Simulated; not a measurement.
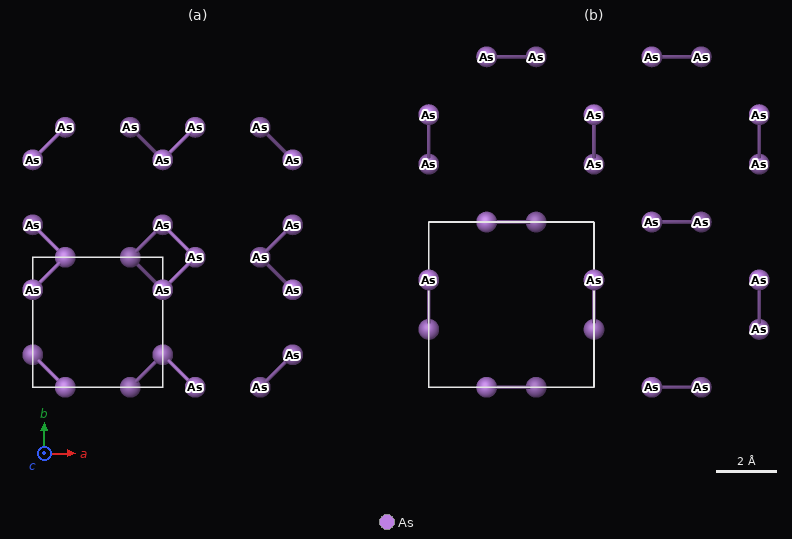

The structure of a crystal of As (built on the random type) (coarse preliminary run) before (left) and after (right) a relaxation, at one scale.

The picture is a ball-and-stick view of the cell of the calculation, repeated 2 × 2 × 1 with one cell outlined, seen along the c axis.

Case: random cell with space group P4_322 (No. 95).

These are results of an electronic-structure code, DFT PBE, scalar-relativistic, plane waves, PAW, not measurements. Settings: plane-wave cutoff 420 eV; k-point mesh 4 × 4 × 4; occupations gaussian; smearing width 0.1 eV; no spin polarisation; cell and atoms relaxed; force threshold 0.04 eV/Å; at most 70 steps.

### Summarise the run.

The largest moves relative to the cell, 0.55 Å, are those of As atoms. The volume changes by +35.7 %, with a = b 4.353 → 5.534 Å (+27.1 %), c 4.331 → 3.637 Å (−16.0 %). Some distances before and after: As–As 3.070 → 4.282 Å, As–As 1.882 → 2.888 Å, As–As 3.070 → 2.460 Å. New bonds form: As–As (3.07 → 2.46 Å). Bonds break: As–As (1.88 → 2.89 Å). The space group stays P4_322 (No. 95). Over 12 accepted moves (16 points after the start) the energy falls by 3185 meV per atom. Largest force component: 17 eV/Å at the start, 0.0047 eV/Å at the end. The pressure goes from 78.37 to 0.09 GPa. The line search rejected the trial steps at points 13, 14 of the run. The SCF was repeated twice at an unchanged geometry on a basis and grid sized afresh for the cell, which shifted the energy by 4.2 meV per atom at most. The run took roughly 90 core-seconds on a shared host.
